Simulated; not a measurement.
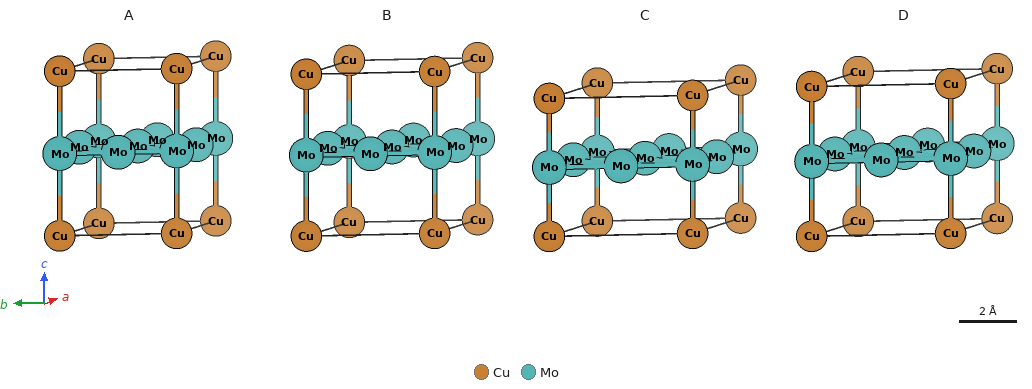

4 geometries from one relaxation of a crystal of CuMo4 (a generated structure, set up in P6/mmm) (coarse preliminary run), in shuffled order. Style: ball-and-stick. Shown: the cell of the calculation, from a free direction.

All numbers below come from an electronic-structure code, DFT PBE, scalar-relativistic, plane waves, PAW. (plane-wave cutoff 420 eV; k-point mesh 6 × 6 × 4; occupations gaussian; smearing width 0.1 eV; no spin polarisation; cell and atoms relaxed; force threshold 0.04 eV/Å; at most 70 steps)

Put them in the order of the run, from the start to the converged end.

Answer. A, B, D, C. They are steps 0, 2, 4, 11, at +3861 meV per atom, +1077 meV per atom, +133 meV per atom relative to the last. The energy falls by 3861 meV per atom in 9 accepted moves (11 points after the start). All forces vanish by symmetry, so only the cell relaxes. The pressure goes from 122.57 to 0.01 GPa. At 2 points the geometry stayed and the basis and grid were re-selected for the new cell (energy shift of 49.2 meV per atom at most each time). No atom moves by more than 0.005 Å relative to the cell. The drawn cell changes as follows: a = b 4.242 → 5.199 Å (+22.6 %), c 5.907 → 4.948 Å (−16.2 %); the volume changes by +25.8 %. Near-neighbour distances that change, for instance: Cu–Mo 2.953 → 2.474 Å, Mo–Mo 2.121 → 2.599 Å. The space group stays P6/mmm (No. 191).

Run time: the PBE cell relaxation behind this (5 atoms in its input) needed 72 s of wall time on one thread of AMD EPYC 7R43 (Zen 3), with a peak memory of 0.48 GiB. Command: `dft run input.yaml --threads 1 --pin off --max-ram 2560MiB --backend cpu --events-out ev --progress --plain --runs-dir out`. The host was shared with other jobs. The program was a development build.
